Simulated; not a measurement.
# Simulated STM of Co monolayer on Hf(0001), started ferromagnetic, part 5 of 5

Aim: Tersoff-Hamann images and vacuum spectra of Co monolayer on Hf(0001), started ferromagnetic.

Plane-wave DFT, PBE, built-in PAW (the session's first sound run).

So far, work function, upper face (eV): step 2 (relaxing the slab, PBE) 4.08; step 3 (images and spectra, PBE) 4.09; step 4 (another functional: hamiltonian.xc = "rpbe") 3.90; step 5 (another functional: hamiltonian.xc = "r2scan") 3.90.

### 7. Varying the input: basis.ecutwfc = "800 eV"

Level of this step: plane-wave DFT, PBE, built-in PAW; Tersoff-Hamann images.

Another changed input: it repeats the earlier run that gave the images with basis.ecutwfc to 800 eV; its output block differs too.

File input.yaml:

```yaml
crystal:
  lattice:
    - [6.4, 0.0, 0.0]
    - [1.6, 2.7712812921, 0.0]
    - [0.0, 0.0, 26.6995584]
  atoms:
    - { symbol: Hf, position: [0.0, 0.0, 0.3183573253] }
    - { symbol: Hf, position: [0.5, 0.0, 0.3183573253] }
    - { symbol: Hf, position: [0.33333333, 0.66666667, 0.4131603914] }
    - { symbol: Hf, position: [0.83333333, 0.66666667, 0.4131603914] }
    - { symbol: Hf, position: [1.62e-08, -1.62e-08, 0.508971706] }
    - { symbol: Hf, position: [0.5000000162, -1.62e-08, 0.508971706] }
    - { symbol: Hf, position: [0.3333333629, 0.6666666371, 0.6070884256] }
    - { symbol: Hf, position: [0.8333333629, 0.6666666371, 0.6070884256] }
    - { symbol: Co, position: [3.55e-08, -3.55e-08, 0.6719077996], spin: 3.0 }
    - { symbol: Co, position: [0.5000000355, -3.55e-08, 0.6719077996], spin: 3.0 }
magnetization:
  spin_polarized: true
kpoints:
  mp_grid: { grid: [12, 24, 1] }
hamiltonian:
  xc: pbe
scf:
  occupations: { method: fermi_dirac, width: 0.05 }
  convergence: { dr2_threshold: 1.0e-09 }
  n_extra_bands: 22
efield:
  axis: 3
  dipole_correction: true
  ramp_position: 0.97
  ramp_width: 0.06
output:
  band_densities: [{ e_range: [-1.0, 0] }, { e_range: [0, 1.0] }]
  write_potential: true
  write_density: true
  volumetric_format: npy
basis:
  ecutwfc: "800 eV"
```

Launch:

```console
$ dft run input.yaml --threads 4 --pin off --max-ram 12288MiB --backend cpu --events-out ev --progress --plain --runs-dir out
```

Numbers of over 12 decimals in the logs are rounded to 6 here.

The log of the run:

```text
[...]
Crystal: 10 atoms, lattice volume = 473.549 Å³
Basis set: ecut = 800 eV, 24413 PW (Γ)
Bands: 143, of which v1, the nominal top of the filled ones, is band 121 counted from 1 (120 counted from 0)
Symmetry: 4 space group operations
k-points: 85 of 288 (time reversal used)
[...]
Starting moments: Σ|m| = 6 μB on 2 of 10 sites
[...]
SCF iter   1: F=—  HF=-136019.753739 eV  |F-HF|=—  |Δ(HF+E_count)|=         —  Δρ=4.23e-2 (↑3.64e-2 ↓4.23e-2)  dr2=8.05e1  dr2_m=5.72e0  M=2.947 μB ∫|m|=3.798 μB  β_m=0.59  ethr=3.12e-2  p=-0.000 e·Å  D=-1.58e-8 V/Å  ΔV_dip=0.00 eV  dr2_dipole=2.25e1  V_vac-E_F(+/−)=6.70/6.70 eV  ⟨swp⟩=4.5  Hψ=112192  notcnv=0
[...]
eigensolver tolerance schedule calibrated: the retry pair's looser diagonalisation under-reported the residual by θ = 0.06 (0.12/decade); ethr = c·dr2/N_el runs at the constant in force after the calibration composes with the one it found (an armed cap, an earlier calibration), c = 6.6e-2
[...]
SCF iter   2: F=—  HF=-136018.388206 eV  |F-HF|=—  |Δ(HF+E_count)|=    1.37e0  Δρ=2.04e-2 (↑1.95e-2 ↓2.04e-2)  dr2=3.25e1  dr2_m=1.23e0  M=2.896 μB ∫|m|=3.773 μB  β_m=0.49  ethr=2.20e-2  p=0.061 e·Å  D=2.33e-2 V/Å  ΔV_dip=-0.62 eV  dr2_dipole=1.03e1  V_vac-E_F(+/−)=5.04/5.66 eV  ⟨swp⟩=5.6  Hψ=53345  notcnv=0  defer=18
[...]
SCF iter   8: F=—  HF=-136018.588426 eV  |F-HF|=—  |Δ(HF+E_count)|=   2.46e-3  Δρ=2.57e-4 (↑1.81e-4 ↓2.57e-4)  dr2=1.34e-3  dr2_m=1.23e-4  M=2.460 μB ∫|m|=3.333 μB  β_m=0.86  ethr=4.08e-7  p=0.037 e·Å  D=1.40e-2 V/Å  ΔV_dip=-0.37 eV  dr2_dipole=3.38e-6  V_vac-E_F(+/−)=4.05/4.42 eV  ⟨swp⟩=9.0  Hψ=114721  notcnv=0  defer=347
eigensolver tolerance schedule: the retry pair's looser diagonalisation over-reported the residual by 0.12 of it (diagonalisation noise at 0.12 of the residual, at the tolerance the schedule requests for it); recorded, not acted on — ethr = c·dr2/N_el stays at c = 6.6e-2
SCF iter   9: F=—  HF=-136018.588700 eV  |F-HF|=—  |Δ(HF+E_count)|=   2.74e-4  Δρ=1.28e-4 (↑1.28e-4 ↓1.28e-4)  dr2=1.16e-3  dr2_m=3.29e-6  M=2.460 μB ∫|m|=3.328 μB  β_m=0.67  ethr=3.65e-7  p=0.031 e·Å  D=1.17e-2 V/Å  ΔV_dip=-0.31 eV  dr2_dipole=3.16e-4  V_vac-E_F(+/−)=4.10/4.41 eV  ⟨swp⟩=6.1  Hψ=75426  notcnv=6  defer=228
[...]
SCF iter  33: F=-136018.588391 eV  HF=-136018.588391 eV  |F-HF|=4.07e-10  |Δ(HF+E_count)|=  2.91e-11  Δρ=5.81e-8 (↑4.38e-8 ↓5.81e-8)  dr2=5.11e-11  dr2_m=7.10e-12  M=2.497 μB ∫|m|=3.336 μB  ethr=5.67e-12 (applied; sched 1.00e-12)  p=0.030 e·Å  D=1.15e-2 V/Å  ΔV_dip=-0.31 eV  dr2_dipole=1.97e-12  V_vac-E_F(+/−)=4.09/4.40 eV  ⟨swp⟩=2.1  Hψ=45386  notcnv=1
SCF 1 converged in 33 iterations: F = -136018.588391 eV  dr2 = 5.11e-11
[...]
the search or the solves at the SCF's close seem to have found levels that the self-consistency loop had missed (the run counts 2). By its estimate they hold under 1e-12 electrons; where the run keeps them, the occupations were computed again with them
[...]
SCF converged after 33 iterations
an eigenvalue changed by more than its tolerance at an iteration that met the thresholds in force, so the SCF went on 5 times, its first undamped step at iteration 25: the last check was not made
the last check of whether an eigenvalue changes by more than its tolerance under the output density was not made (no_room)
Magnetization: 2.4968 μB (122.2484 up, 119.7516 down)
Absolute magnetization: 3.3429 μB (∫|ρ↑−ρ↓|, with the PAW one-centre terms)
[...]
Per-site moments (μB) at R_I (Å): [(0.00134423, 1.292666), (0.00134423, 1.292666), (-0.000108725, 1.292666), (-0.000108725, 1.292666), (0.044401, 1.301652), (0.044401, 1.301652), (-0.060157, 1.044243), (-0.060157, 1.044243), (1.278385, 1.044243), (1.278385, 1.044243)]
Free energy (F): -136018.588391 eV
[...]
Internal energy: -136018.483218 eV  (E = F + TS)
E sigma→0 (E₀):  -136018.535805 eV
Entropy (-TS):   -0.105173 eV (-10.517 meV/atom)
Fermi energy:    5.988548 eV
Dipole field:    D = 0.011521 V/Å  (p = 0.030152 e·Å, saw-weighted, corrected)
Work function:   Φ+ = 4.0899 eV   Φ− = 4.3975 eV
[...]
--- Band table (eV; the first three rows and the last of 170) ---
  k-point 0 ↑: bands = [... 117 lower, 5.1614, 5.7182, 5.9229, 6.3322, 6.3981, 6.4441, 7.0820, 7.1821, ... 18 higher]
  k-point 1 ↑: bands = [... 117 lower, 5.1797, 5.7447, 5.9137, 6.3141, 6.3431, 6.4334, 7.0036, 7.0649, ... 18 higher]
  k-point 2 ↑: bands = [... 117 lower, 5.2199, 5.8053, 5.8755, 6.1891, 6.2499, 6.4144, 6.8113, 6.8328, ... 18 higher]
  k-point 84 ↓: bands = [... 117 lower, 5.3843, 5.5320, 5.5320, 6.0497, 6.0497, 6.2608, 6.2608, 6.5312, ... 18 higher]
--- Band densities, each state counted as filled ---
  window                                       electrons  max residual (eV)  cut levels
  e_range: [-1, 0]                   5.659722 + 8.378472             1.5e-5           0
  e_range: [0, 1]                    5.899306 + 7.447917             4.8e-4           0
```

It took 1.8 h on 4 threads of Arm Neoverse V1, shared host; peak memory 10 GiB; 6.6 h of CPU time.

Numbers from this step:

* energy at zero smearing: -136018.5358 eV
* total moment: 2.497 μB
* work function, upper face: 4.090 eV
* work function, lower face: 4.398 eV
* dipole along the normal: 0.03015 e·Å
* decay constant at -1 V: 1.154 Å⁻¹
* decay constant at +1 V: 0.9829 Å⁻¹
* step between the vacuum levels: -0.3076 eV

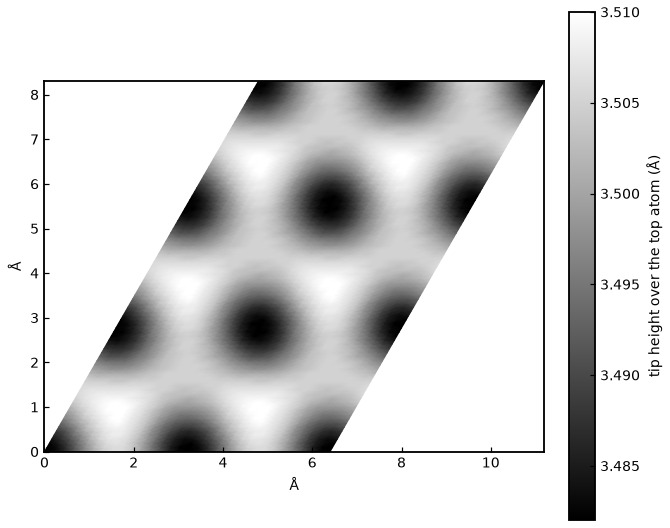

Tip height over the top atom over a1 and a2. Constant current at the density 5.974e-05 e/Å^3, sample bias -1 V. The cell is repeated, with its origin at the lower left corner.

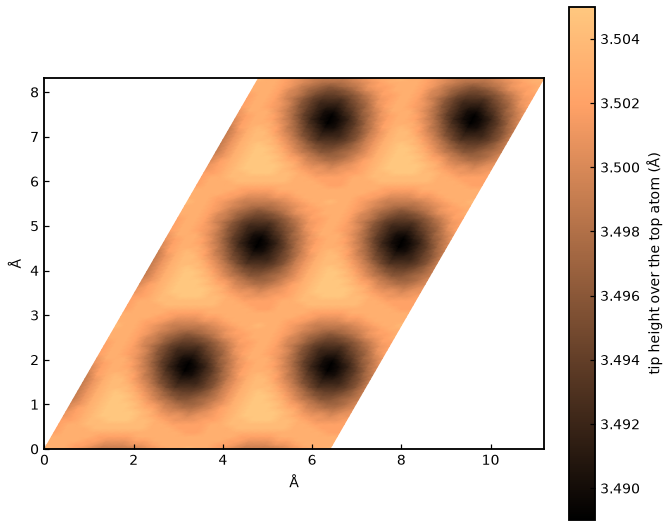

Tip height over the top atom over a1 and a2. Constant current at the density 5.918e-05 e/Å^3, sample bias -1 V, tip polarisation 0.4 along the up spin. The cell is repeated, with its origin at the lower left corner.

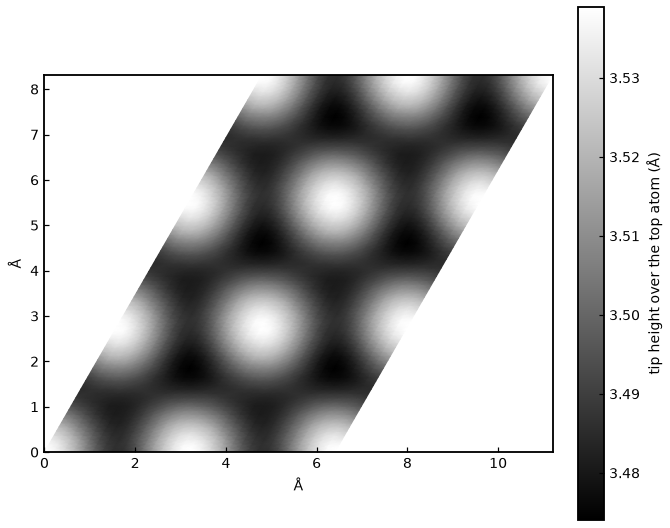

Tip height over the top atom over a1 and a2. Constant current at the density 2.114e-04 e/Å^3, sample bias +1 V. The cell is repeated, with its origin at the lower left corner.

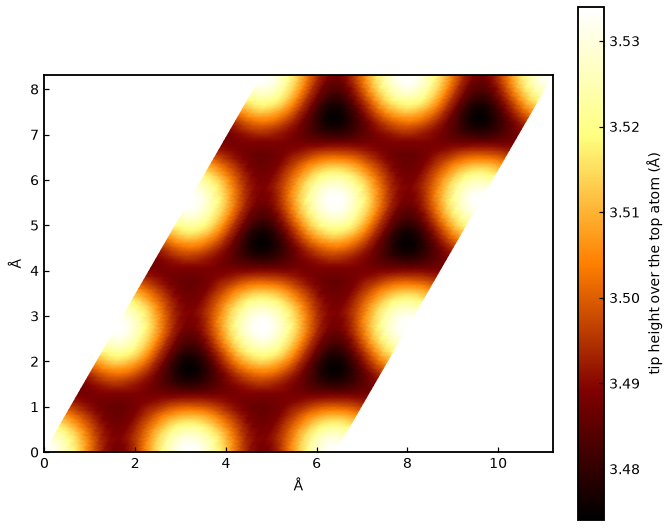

Tip height over the top atom over a1 and a2. Constant current at the density 1.813e-04 e/Å^3, sample bias +1 V, tip polarisation 0.4 along the up spin. The cell is repeated, with its origin at the lower left corner.

```csv
quantity,this run,earlier run,difference
"work function, upper face (eV)",4.090,4.091,-7.3e-4
"work function, lower face (eV)",4.398,4.398,-6.3e-4
dipole along the normal (e·Å),0.03015,0.03014,9.8e-6
total moment (μB),2.497,2.492,0.0052
decay constant at -1 V (Å⁻¹),1.154,1.146,0.0075
"corrugation at -1 V, setpoint from 3.5 Å (Å)",0.02867,0.02587,0.0028
"corrugation at -1 V, setpoint from 3.5 Å, polarised tip (Å)",0.01615,0.01534,8.2e-4
decay constant at +1 V (Å⁻¹),0.9829,0.9833,-4.4e-4
"corrugation at +1 V, setpoint from 3.5 Å (Å)",0.06510,0.06509,9.2e-6
```

Nothing in the table moves by 0.01 in its unit (for the dipole 0.5 % and 5e-5 e·Å). The run took 33 SCF cycles against 25.

### 8. Outcome

```yaml
work_function: 4.09 eV
filled_states_sample_bias_minus_0p3_v_setpoint_the_mean_density_at_3p5_a: corrugation 0.068 Å, highest over Co
filled_states_sample_bias_minus_1_v_setpoint_the_mean_density_at_3p5_a: corrugation 0.026 Å, highest 1.9 Å off the nearest upper atom (Co)
filled_states_sample_bias_minus_2_v_setpoint_the_mean_density_at_3p5_a: corrugation 0.0091 Å, too flat to name a site
empty_states_sample_bias_plus_0p3_v_setpoint_the_mean_density_at_3p5_a: corrugation 0.076 Å, highest over Co
empty_states_sample_bias_plus_1_v_setpoint_the_mean_density_at_3p5_a: corrugation 0.065 Å, highest over Co
empty_states_sample_bias_plus_2_v_setpoint_the_mean_density_at_3p5_a: corrugation 0.048 Å, highest over Co
```

In words: The bright spots lie over Co or, by bias and height, over a site between the upper atoms in the filled states and over Co in the empty states, with corrugations from 0.0091 to 0.076 Å. Between 3 and 5 Å the density falls as exp(−2κz) with κ from 0.93 to 1.18 Å⁻¹, so the current drops by a factor of 6.4 to 11 per ångström. A spin-polarised tip changes the corrugation; over all biases run the largest change is from 0.0091 to 0.022 Å. The Tersoff-Hamann model takes an s-wave tip and leaves out forces between tip and sample. The in-plane cell was held at the value typed in, not relaxed. The magnetic order is the one reached from the typed start; other orders were not compared. Spin-orbit coupling is left out, which matters for the bands of elements this heavy.

[Logs are printed without paths, hosts, clocks, repeated set-up lines and the standing remarks that a program may print on its own settings, such as how far it seeks lower states.]

[Hosts, paths, dates, database ids (printed as entryN), source tags and the programs' standing remarks are cut or masked in the printed files.]
